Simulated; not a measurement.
**Run report: CH7GaSi2, molecular dynamics (part 1 of 6)**

System: CH7GaSi2.
Method: RHF/def2-SVP.

It belongs to a series of runs on one base structure; here: dynamics from the start.

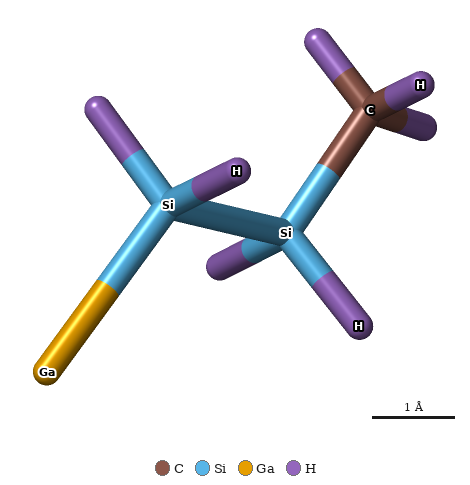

Fig. 1: The structure as given in the input (stick view, seen at a tilt). Sticks mark near contacts. Bond lengths as drawn: C–H 1.09 Å, C–Si 1.89 Å, Ga–Si 2.62 Å, H–Si 1.49 to 1.50 Å and Si–Si 2.38 Å.

The input
```yaml
crystal:
  periodic: [false, false, false]
  atoms:
    - { symbol: C, position_ang: [-0.81123, 1.662325, -0.084895] }
    - { symbol: Si, position_ang: [-0.567709, -0.153053, -0.567286] }
    - { symbol: Si, position_ang: [1.204419, -1.23053, 0.591012] }
    - { symbol: Ga, position_ang: [1.571406, -3.759192, 0.002238] }
    - { symbol: H, position_ang: [-1.042906, 1.750365, 0.978851] }
    - { symbol: H, position_ang: [0.094168, 2.240199, -0.28191] }
    - { symbol: H, position_ang: [-1.631681, 2.109979, -0.650268] }
    - { symbol: H, position_ang: [-0.307043, -0.247586, -2.0318] }
    - { symbol: H, position_ang: [0.935057, -1.080209, 2.056823] }
    - { symbol: H, position_ang: [2.449801, -0.443716, 0.319916] }
    - { symbol: H, position_ang: [-1.828882, -0.905482, -0.312081] }
basis:
  gaussian: { orbitals: def2-SVP }
hamiltonian:
  xc: hf
md:
  timestep: 0.5
  n_steps: 250
  ensemble: nvt_nose_hoover
  temperature: 300.0
  initial_velocities: maxwell_boltzmann
  seed: 880630
  nose_hoover: { tau: 20.0, chain_length: 1 }
scf:
  lower_state_search: "off"
```

Machine: 2 threads of Arm Neoverse N1, 54 GiB of memory available, shared host.

Run as:
```bash
dft run input.yaml --threads 2 --pin off --max-ram 3072MiB --backend cpu --events-out ev --progress --plain --runs-dir out
```

The program's output
```
Engine: dft, aarch64-unknown-linux-gnu
Functional definition: HF
  exchange = exact_x
  correlation = 0
these checks for a lower state are left out or cut short: stability, starts, cluster_reference, orbital_swaps, neighbouring_geometries, increment
1230 factors; integrals over basis functions are off by at most 3.5e-4 eV
mean field evaluation 1: about -69184.8950 eV, gradient 2.4e1 eV
mean field evaluation 2: about -69184.9153 eV, gradient 2.4e1 eV
mean field evaluation 4: about -69187.2468 eV, gradient 2.9e0 eV
mean field evaluation 8: about -69187.3031 eV, gradient 2.9e-1 eV
mean field -69187.30376854 eV, -2542.5865166550 hartree, gradient 5.1e-6 eV, S^2 0.000000; 0 other end points of the search recorded, 0 dependent functions left out
the calculation of the forces begins
reference -69187.30376854 eV, -2542.5865166550 hartree; 36, 36 occupied and 81, 81 virtual orbitals, 1230 factors
md step     0: t =     0.00 fs  T =   300.0 K  F+E_penalty+E_count = -69187.30376854 eV  E_kin = 0.349002 eV  conserved = -69186.95476654 eV  (23 SCF iters)
these checks for a lower state are left out or cut short: stability, starts, cluster_reference, orbital_swaps, neighbouring_geometries, increment
1230 factors; integrals over basis functions are off by at most 3.5e-4 eV
mean field evaluation 16: about -69187.2927 eV, gradient 1.9e-1 eV
mean field -69187.29276358 eV, -2542.5861122302 hartree, gradient 2.7e-6 eV, S^2 0.000000; 0 other end points of the search recorded, 0 dependent functions left out
the calculation of the forces begins
reference -69187.29276358 eV, -2542.5861122302 hartree; 36, 36 occupied and 81, 81 virtual orbitals, 1230 factors
md step     1: t =     0.50 fs  T =   290.8 K  F+E_penalty+E_count = -69187.29276358 eV  E_kin = 0.338269 eV  conserved = -69186.95449648 eV  (22 SCF iters)
[... from here on the SCF iterations and repeated set-up lines of each step are left out, up to the last step ...]
md step     2: t =     1.00 fs  T =   266.3 K  F+E_penalty+E_count = -69187.26375983 eV  E_kin = 0.309800 eV  conserved = -69186.95397726 eV  (22 SCF iters)
md step     3: t =     1.50 fs  T =   233.2 K  F+E_penalty+E_count = -69187.22462337 eV  E_kin = 0.271315 eV  conserved = -69186.95338236 eV  (22 SCF iters)
md step     4: t =     2.00 fs  T =   199.3 K  F+E_penalty+E_count = -69187.18455485 eV  E_kin = 0.231876 eV  conserved = -69186.95286997 eV  (17 SCF iters)
md step     5: t =     2.50 fs  T =   171.4 K  F+E_penalty+E_count = -69187.15156408 eV  E_kin = 0.199395 eV  conserved = -69186.95255125 eV  (16 SCF iters)
md step     6: t =     3.00 fs  T =   153.7 K  F+E_penalty+E_count = -69187.13068541 eV  E_kin = 0.178863 eV  conserved = -69186.95247163 eV  (16 SCF iters)
md step     7: t =     3.50 fs  T =   147.5 K  F+E_penalty+E_count = -69187.12322267 eV  E_kin = 0.171613 eV  conserved = -69186.95261348 eV  (16 SCF iters)
md step     8: t =     4.00 fs  T =   150.9 K  F+E_penalty+E_count = -69187.12698704 eV  E_kin = 0.175535 eV  conserved = -69186.95291642 eV  (16 SCF iters)
md step     9: t =     4.50 fs  T =   159.9 K  F+E_penalty+E_count = -69187.13724442 eV  E_kin = 0.186005 eV  conserved = -69186.95329704 eV  (17 SCF iters)
md step    10: t =     5.00 fs  T =   169.5 K  F+E_penalty+E_count = -69187.14807220 eV  E_kin = 0.197212 eV  conserved = -69186.95365725 eV  (22 SCF iters)
md step    11: t =     5.50 fs  T =   175.2 K  F+E_penalty+E_count = -69187.15397196 eV  E_kin = 0.203767 eV  conserved = -69186.95388525 eV  (22 SCF iters)
md step    12: t =     6.00 fs  T =   174.0 K  F+E_penalty+E_count = -69187.15164665 eV  E_kin = 0.202451 eV  conserved = -69186.95387649 eV  (22 SCF iters)
md step    13: t =     6.50 fs  T =   166.5 K  F+E_penalty+E_count = -69187.14156161 eV  E_kin = 0.193729 eV  conserved = -69186.95359307 eV  (22 SCF iters)
md step    14: t =     7.00 fs  T =   156.6 K  F+E_penalty+E_count = -69187.12838279 eV  E_kin = 0.182137 eV  conserved = -69186.95313592 eV  (17 SCF iters)
md step    15: t =     7.50 fs  T =   150.1 K  F+E_penalty+E_count = -69187.11928133 eV  E_kin = 0.174595 eV  conserved = -69186.95275420 eV  (17 SCF iters)
md step    16: t =     8.00 fs  T =   152.0 K  F+E_penalty+E_count = -69187.12014768 eV  E_kin = 0.176782 eV  conserved = -69186.95270381 eV  (17 SCF iters)
md step    17: t =     8.50 fs  T =   162.9 K  F+E_penalty+E_count = -69187.13176715 eV  E_kin = 0.189490 eV  conserved = -69186.95305182 eV  (17 SCF iters)
md step    18: t =     9.00 fs  T =   178.5 K  F+E_penalty+E_count = -69187.14881547 eV  E_kin = 0.207657 eV  conserved = -69186.95360427 eV  (23 SCF iters)
md step    19: t =     9.50 fs  T =   191.7 K  F+E_penalty+E_count = -69187.16269757 eV  E_kin = 0.223017 eV  conserved = -69186.95404685 eV  (22 SCF iters)
md step    20: t =    10.00 fs  T =   196.5 K  F+E_penalty+E_count = -69187.16622959 eV  E_kin = 0.228550 eV  conserved = -69186.95416199 eV  (22 SCF iters)
md step    21: t =    10.50 fs  T =   190.7 K  F+E_penalty+E_count = -69187.15705008 eV  E_kin = 0.221813 eV  conserved = -69186.95392810 eV  (22 SCF iters)
md step    22: t =    11.00 fs  T =   176.7 K  F+E_penalty+E_count = -69187.13815573 eV  E_kin = 0.205561 eV  conserved = -69186.95348000 eV  (22 SCF iters)
md step    23: t =    11.50 fs  T =   159.9 K  F+E_penalty+E_count = -69187.11600785 eV  E_kin = 0.185994 eV  conserved = -69186.95300932 eV  (22 SCF iters)
md step    24: t =    12.00 fs  T =   146.1 K  F+E_penalty+E_count = -69187.09764327 eV  E_kin = 0.169982 eV  conserved = -69186.95267835 eV  (17 SCF iters)
md step    25: t =    12.50 fs  T =   139.7 K  F+E_penalty+E_count = -69187.08812426 eV  E_kin = 0.162565 eV  conserved = -69186.95257159 eV  (16 SCF iters)
md step    26: t =    13.00 fs  T =   142.3 K  F+E_penalty+E_count = -69187.08912281 eV  E_kin = 0.165526 eV  conserved = -69186.95268715 eV  (17 SCF iters)
md step    27: t =    13.50 fs  T =   152.4 K  F+E_penalty+E_count = -69187.09882953 eV  E_kin = 0.177244 eV  conserved = -69186.95295921 eV  (17 SCF iters)
md step    28: t =    14.00 fs  T =   166.4 K  F+E_penalty+E_count = -69187.11287241 eV  E_kin = 0.193530 eV  conserved = -69186.95330056 eV  (17 SCF iters)
md step    29: t =    14.50 fs  T =   179.6 K  F+E_penalty+E_count = -69187.12565755 eV  E_kin = 0.208901 eV  conserved = -69186.95363105 eV  (23 SCF iters)
md step    30: t =    15.00 fs  T =   187.3 K  F+E_penalty+E_count = -69187.13167103 eV  E_kin = 0.217860 eV  conserved = -69186.95388547 eV  (23 SCF iters)
md step    31: t =    15.50 fs  T =   185.7 K  F+E_penalty+E_count = -69187.12661831 eV  E_kin = 0.216051 eV  conserved = -69186.95399778 eV  (22 SCF iters)
md step    32: t =    16.00 fs  T =   173.2 K  F+E_penalty+E_count = -69187.10857644 eV  E_kin = 0.201446 eV  conserved = -69186.95388983 eV  (22 SCF iters)
md step    33: t =    16.50 fs  T =   151.0 K  F+E_penalty+E_count = -69187.07924474 eV  E_kin = 0.175613 eV  conserved = -69186.95349856 eV  (22 SCF iters)
md step    34: t =    17.00 fs  T =   124.3 K  F+E_penalty+E_count = -69187.04482605 eV  E_kin = 0.144575 eV  conserved = -69186.95285500 eV  (17 SCF iters)
md step    35: t =    17.50 fs  T =   101.6 K  F+E_penalty+E_count = -69187.01540543 eV  E_kin = 0.118196 eV  conserved = -69186.95215554 eV  (17 SCF iters)
md step    36: t =    18.00 fs  T =    92.1 K  F+E_penalty+E_count = -69187.00184740 eV  E_kin = 0.107171 eV  conserved = -69186.95172428 eV  (18 SCF iters)
md step    37: t =    18.50 fs  T =   101.7 K  F+E_penalty+E_count = -69187.01087071 eV  E_kin = 0.118299 eV  conserved = -69186.95181956 eV  (17 SCF iters)
md step    38: t =    19.00 fs  T =   129.5 K  F+E_penalty+E_count = -69187.04114938 eV  E_kin = 0.150710 eV  conserved = -69186.95242375 eV  (16 SCF iters)
md step    39: t =    19.50 fs  T =   168.3 K  F+E_penalty+E_count = -69187.08344807 eV  E_kin = 0.195841 eV  conserved = -69186.95323723 eV  (16 SCF iters)
md step    40: t =    20.00 fs  T =   207.5 K  F+E_penalty+E_count = -69187.12494414 eV  E_kin = 0.241401 eV  conserved = -69186.95389180 eV  (23 SCF iters)
md step    41: t =    20.50 fs  T =   237.8 K  F+E_penalty+E_count = -69187.15477749 eV  E_kin = 0.276650 eV  conserved = -69186.95416750 eV  (23 SCF iters)
md step    42: t =    21.00 fs  T =   254.4 K  F+E_penalty+E_count = -69187.16761869 eV  E_kin = 0.295971 eV  conserved = -69186.95405525 eV  (23 SCF iters)
md step    43: t =    21.50 fs  T =   257.5 K  F+E_penalty+E_count = -69187.16413546 eV  E_kin = 0.299536 eV  conserved = -69186.95368800 eV  (23 SCF iters)
md step    44: t =    22.00 fs  T =   250.8 K  F+E_penalty+E_count = -69187.14918440 eV  E_kin = 0.291718 eV  conserved = -69186.95324302 eV  (23 SCF iters)
md step    45: t =    22.50 fs  T =   239.5 K  F+E_penalty+E_count = -69187.12916031 eV  E_kin = 0.278579 eV  conserved = -69186.95286776 eV  (23 SCF iters)
md step    46: t =    23.00 fs  T =   228.3 K  F+E_penalty+E_count = -69187.10968169 eV  E_kin = 0.265612 eV  conserved = -69186.95263659 eV  (23 SCF iters)
md step    47: t =    23.50 fs  T =   220.4 K  F+E_penalty+E_count = -69187.09429971 eV  E_kin = 0.256417 eV  conserved = -69186.95255242 eV  (23 SCF iters)
md step    48: t =    24.00 fs  T =   217.0 K  F+E_penalty+E_count = -69187.08430625 eV  E_kin = 0.252431 eV  conserved = -69186.95257568 eV  (23 SCF iters)
md step    49: t =    24.50 fs  T =   217.8 K  F+E_penalty+E_count = -69187.07921466 eV  E_kin = 0.253326 eV  conserved = -69186.95267150 eV  (23 SCF iters)
md step    50: t =    25.00 fs  T =   221.3 K  F+E_penalty+E_count = -69187.07728373 eV  E_kin = 0.257470 eV  conserved = -69186.95282583 eV  (23 SCF iters)
md step    51: t =    25.50 fs  T =   225.4 K  F+E_penalty+E_count = -69187.07581684 eV  E_kin = 0.262229 eV  conserved = -69186.95302282 eV  (23 SCF iters)
md step    52: t =    26.00 fs  T =   227.2 K  F+E_penalty+E_count = -69187.07154220 eV  E_kin = 0.264369 eV  conserved = -69186.95319901 eV  (23 SCF iters)
md step    53: t =    26.50 fs  T =   224.5 K  F+E_penalty+E_count = -69187.06169517 eV  E_kin = 0.261154 eV  conserved = -69186.95322479 eV  (23 SCF iters)
md step    54: t =    27.00 fs  T =   216.9 K  F+E_penalty+E_count = -69187.04600247 eV  E_kin = 0.252307 eV  conserved = -69186.95296513 eV  (22 SCF iters)
md step    55: t =    27.50 fs  T =   207.9 K  F+E_penalty+E_count = -69187.02859261 eV  E_kin = 0.241862 eV  conserved = -69186.95242513 eV  (23 SCF iters)
md step    56: t =    28.00 fs  T =   204.5 K  F+E_penalty+E_count = -69187.01770650 eV  E_kin = 0.237862 eV  conserved = -69186.95186651 eV  (23 SCF iters)
md step    57: t =    28.50 fs  T =   213.6 K  F+E_penalty+E_count = -69187.02164159 eV  E_kin = 0.248467 eV  conserved = -69186.95170619 eV  (23 SCF iters)
md step    58: t =    29.00 fs  T =   237.3 K  F+E_penalty+E_count = -69187.04253792 eV  E_kin = 0.276007 eV  conserved = -69186.95217536 eV  (23 SCF iters)
md step    59: t =    29.50 fs  T =   269.5 K  F+E_penalty+E_count = -69187.07289203 eV  E_kin = 0.313540 eV  conserved = -69186.95306522 eV  (23 SCF iters)
md step    60: t =    30.00 fs  T =   298.7 K  F+E_penalty+E_count = -69187.09848709 eV  E_kin = 0.347433 eV  conserved = -69186.95385737 eV  (23 SCF iters)
md step    61: t =    30.50 fs  T =   313.3 K  F+E_penalty+E_count = -69187.10600714 eV  E_kin = 0.364493 eV  conserved = -69186.95411388 eV  (23 SCF iters)
md step    62: t =    31.00 fs  T =   308.3 K  F+E_penalty+E_count = -69187.08987304 eV  E_kin = 0.358688 eV  conserved = -69186.95372203 eV  (23 SCF iters)
md step    63: t =    31.50 fs  T =   286.7 K  F+E_penalty+E_count = -69187.05441962 eV  E_kin = 0.333578 eV  conserved = -69186.95288402 eV  (23 SCF iters)
md step    64: t =    32.00 fs  T =   257.9 K  F+E_penalty+E_count = -69187.01126139 eV  E_kin = 0.300071 eV  conserved = -69186.95195224 eV  (23 SCF iters)
md step    65: t =    32.50 fs  T =   233.4 K  F+E_penalty+E_count = -69186.97407471 eV  E_kin = 0.271491 eV  conserved = -69186.95125920 eV  (23 SCF iters)
md step    66: t =    33.00 fs  T =   222.2 K  F+E_penalty+E_count = -69186.95342901 eV  E_kin = 0.258525 eV  conserved = -69186.95098879 eV  (23 SCF iters)
md step    67: t =    33.50 fs  T =   228.7 K  F+E_penalty+E_count = -69186.95371135 eV  E_kin = 0.266077 eV  conserved = -69186.95113422 eV  (23 SCF iters)
md step    68: t =    34.00 fs  T =   251.7 K  F+E_penalty+E_count = -69186.97289314 eV  E_kin = 0.292815 eV  conserved = -69186.95155652 eV  (23 SCF iters)
md step    69: t =    34.50 fs  T =   286.0 K  F+E_penalty+E_count = -69187.00437297 eV  E_kin = 0.332746 eV  conserved = -69186.95209621 eV  (23 SCF iters)
md step    70: t =    35.00 fs  T =   324.4 K  F+E_penalty+E_count = -69187.03933104 eV  E_kin = 0.377380 eV  conserved = -69186.95264596 eV  (23 SCF iters)
md step    71: t =    35.50 fs  T =   358.8 K  F+E_penalty+E_count = -69187.06849189 eV  E_kin = 0.417446 eV  conserved = -69186.95314644 eV  (23 SCF iters)
md step    72: t =    36.00 fs  T =   381.8 K  F+E_penalty+E_count = -69187.08329717 eV  E_kin = 0.444138 eV  conserved = -69186.95352361 eV  (23 SCF iters)
md step    73: t =    36.50 fs  T =   387.3 K  F+E_penalty+E_count = -69187.07730061 eV  E_kin = 0.450617 eV  conserved = -69186.95363785 eV  (23 SCF iters)
md step    74: t =    37.00 fs  T =   373.4 K  F+E_penalty+E_count = -69187.04845267 eV  E_kin = 0.434392 eV  conserved = -69186.95331357 eV  (23 SCF iters)
md step    75: t =    37.50 fs  T =   343.8 K  F+E_penalty+E_count = -69187.00175052 eV  E_kin = 0.399996 eV  conserved = -69186.95248143 eV  (23 SCF iters)
md step    76: t =    38.00 fs  T =   309.3 K  F+E_penalty+E_count = -69186.95005355 eV  E_kin = 0.359788 eV  conserved = -69186.95137194 eV  (23 SCF iters)
md step    77: t =    38.50 fs  T =   284.0 K  F+E_penalty+E_count = -69186.91035461 eV  E_kin = 0.330348 eV  conserved = -69186.95052352 eV  (23 SCF iters)
md step    78: t =    39.00 fs  T =   279.1 K  F+E_penalty+E_count = -69186.89561262 eV  E_kin = 0.324639 eV  conserved = -69186.95043930 eV  (23 SCF iters)
md step    79: t =    39.50 fs  T =   296.3 K  F+E_penalty+E_count = -69186.90720439 eV  E_kin = 0.344696 eV  conserved = -69186.95114138 eV  (23 SCF iters)
md step    80: t =    40.00 fs  T =   327.3 K  F+E_penalty+E_count = -69186.93431942 eV  E_kin = 0.380753 eV  conserved = -69186.95213684 eV  (22 SCF iters)
md step    81: t =    40.50 fs  T =   359.0 K  F+E_penalty+E_count = -69186.96097306 eV  E_kin = 0.417601 eV  conserved = -69186.95283317 eV  (22 SCF iters)
md step    82: t =    41.00 fs  T =   380.9 K  F+E_penalty+E_count = -69186.97494533 eV  E_kin = 0.443118 eV  conserved = -69186.95292714 eV  (22 SCF iters)
md step    83: t =    41.50 fs  T =   389.8 K  F+E_penalty+E_count = -69186.97285653 eV  E_kin = 0.453460 eV  conserved = -69186.95247441 eV  (22 SCF iters)
md step    84: t =    42.00 fs  T =   389.5 K  F+E_penalty+E_count = -69186.95985301 eV  E_kin = 0.453116 eV  conserved = -69186.95176147 eV  (22 SCF iters)
md step    85: t =    42.50 fs  T =   387.8 K  F+E_penalty+E_count = -69186.94550273 eV  E_kin = 0.451129 eV  conserved = -69186.95114500 eV  (22 SCF iters)
md step    86: t =    43.00 fs  T =   391.9 K  F+E_penalty+E_count = -69186.93836051 eV  E_kin = 0.455855 eV  conserved = -69186.95089084 eV  (23 SCF iters)
md step    87: t =    43.50 fs  T =   404.7 K  F+E_penalty+E_count = -69186.94177087 eV  E_kin = 0.470797 eV  conserved = -69186.95104510 eV  (23 SCF iters)
md step    88: t =    44.00 fs  T =   424.2 K  F+E_penalty+E_count = -69186.95290739 eV  E_kin = 0.493492 eV  conserved = -69186.95143362 eV  (23 SCF iters)
md step    89: t =    44.50 fs  T =   444.9 K  F+E_penalty+E_count = -69186.96514025 eV  E_kin = 0.517614 eV  conserved = -69186.95181036 eV  (23 SCF iters)
md step    90: t =    45.00 fs  T =   461.1 K  F+E_penalty+E_count = -69186.97166723 eV  E_kin = 0.536396 eV  conserved = -69186.95202480 eV  (24 SCF iters)
md step    91: t =    45.50 fs  T =   468.5 K  F+E_penalty+E_count = -69186.96795630 eV  E_kin = 0.545072 eV  conserved = -69186.95207354 eV  (23 SCF iters)
md step    92: t =    46.00 fs  T =   465.4 K  F+E_penalty+E_count = -69186.95209784 eV  E_kin = 0.541373 eV  conserved = -69186.95202991 eV  (23 SCF iters)
md step    93: t =    46.50 fs  T =   451.2 K  F+E_penalty+E_count = -69186.92397883 eV  E_kin = 0.524883 eV  conserved = -69186.95192927 eV  (23 SCF iters)
md step    94: t =    47.00 fs  T =   427.0 K  F+E_penalty+E_count = -69186.88492057 eV  E_kin = 0.496787 eV  conserved = -69186.95169445 eV  (23 SCF iters)
md step    95: t =    47.50 fs  T =   396.3 K  F+E_penalty+E_count = -69186.83884268 eV  E_kin = 0.461041 eV  conserved = -69186.95116882 eV  (23 SCF iters)
md step    96: t =    48.00 fs  T =   366.5 K  F+E_penalty+E_count = -69186.79438194 eV  E_kin = 0.426361 eV  conserved = -69186.95029461 eV  (23 SCF iters)
md step    97: t =    48.50 fs  T =   349.4 K  F+E_penalty+E_count = -69186.76532137 eV  E_kin = 0.406487 eV  conserved = -69186.94934656 eV  (22 SCF iters)
md step    98: t =    49.00 fs  T =   357.3 K  F+E_penalty+E_count = -69186.76609687 eV  E_kin = 0.415711 eV  conserved = -69186.94894006 eV  (23 SCF iters)
md step    99: t =    49.50 fs  T =   395.4 K  F+E_penalty+E_count = -69186.80259413 eV  E_kin = 0.460003 eV  conserved = -69186.94959520 eV  (22 SCF iters)
md step   100: t =    50.00 fs  T =   455.4 K  F+E_penalty+E_count = -69186.86457799 eV  E_kin = 0.529737 eV  conserved = -69186.95119048 eV  (23 SCF iters)
md step   101: t =    50.50 fs  T =   516.7 K  F+E_penalty+E_count = -69186.92741353 eV  E_kin = 0.601115 eV  conserved = -69186.95295769 eV  (23 SCF iters)
md step   102: t =    51.00 fs  T =   556.0 K  F+E_penalty+E_count = -69186.96331841 eV  E_kin = 0.646764 eV  conserved = -69186.95403945 eV  (23 SCF iters)
md step   103: t =    51.50 fs  T =   557.4 K  F+E_penalty+E_count = -69186.95440824 eV  E_kin = 0.648461 eV  conserved = -69186.95399727 eV  (23 SCF iters)
md step   104: t =    52.00 fs  T =   519.7 K  F+E_penalty+E_count = -69186.89989484 eV  E_kin = 0.604582 eV  conserved = -69186.95293132 eV  (23 SCF iters)
md step   105: t =    52.50 fs  T =   455.1 K  F+E_penalty+E_count = -69186.81505961 eV  E_kin = 0.529484 eV  conserved = -69186.95134582 eV  (23 SCF iters)
md step   106: t =    53.00 fs  T =   383.6 K  F+E_penalty+E_count = -69186.72371703 eV  E_kin = 0.446285 eV  conserved = -69186.94990139 eV  (22 SCF iters)
md step   107: t =    53.50 fs  T =   324.0 K  F+E_penalty+E_count = -69186.64806919 eV  E_kin = 0.376954 eV  conserved = -69186.94908743 eV  (23 SCF iters)
md step   108: t =    54.00 fs  T =   287.7 K  F+E_penalty+E_count = -69186.60103993 eV  E_kin = 0.334745 eV  conserved = -69186.94898197 eV  (23 SCF iters)
md step   109: t =    54.50 fs  T =   277.1 K  F+E_penalty+E_count = -69186.58464449 eV  E_kin = 0.322367 eV  conserved = -69186.94932953 eV  (23 SCF iters)
md step   110: t =    55.00 fs  T =   288.0 K  F+E_penalty+E_count = -69186.59343600 eV  E_kin = 0.335046 eV  conserved = -69186.94983616 eV  (23 SCF iters)
md step   111: t =    55.50 fs  T =   313.5 K  F+E_penalty+E_count = -69186.61889389 eV  E_kin = 0.364664 eV  conserved = -69186.95036758 eV  (22 SCF iters)
md step   112: t =    56.00 fs  T =   345.6 K  F+E_penalty+E_count = -69186.65176261 eV  E_kin = 0.402099 eV  conserved = -69186.95091952 eV  (22 SCF iters)
md step   113: t =    56.50 fs  T =   376.4 K  F+E_penalty+E_count = -69186.68253339 eV  E_kin = 0.437840 eV  conserved = -69186.95147546 eV  (22 SCF iters)
md step   114: t =    57.00 fs  T =   397.7 K  F+E_penalty+E_count = -69186.70201538 eV  E_kin = 0.462681 eV  conserved = -69186.95190048 eV  (23 SCF iters)
md step   115: t =    57.50 fs  T =   404.0 K  F+E_penalty+E_count = -69186.70354343 eV  E_kin = 0.469975 eV  conserved = -69186.95194087 eV  (23 SCF iters)
md step   116: t =    58.00 fs  T =   394.8 K  F+E_penalty+E_count = -69186.68675317 eV  E_kin = 0.459343 eV  conserved = -69186.95137124 eV  (23 SCF iters)
md step   117: t =    58.50 fs  T =   377.8 K  F+E_penalty+E_count = -69186.66062423 eV  E_kin = 0.439543 eV  conserved = -69186.95027243 eV  (23 SCF iters)
md step   118: t =    59.00 fs  T =   366.7 K  F+E_penalty+E_count = -69186.64175437 eV  E_kin = 0.426619 eV  conserved = -69186.94922367 eV  (23 SCF iters)
```

Timing: the run behind this (11 atoms in its input) took 12 min of wall time on 2 threads of Arm Neoverse N1. The machine was shared with other jobs. The program was a development build.
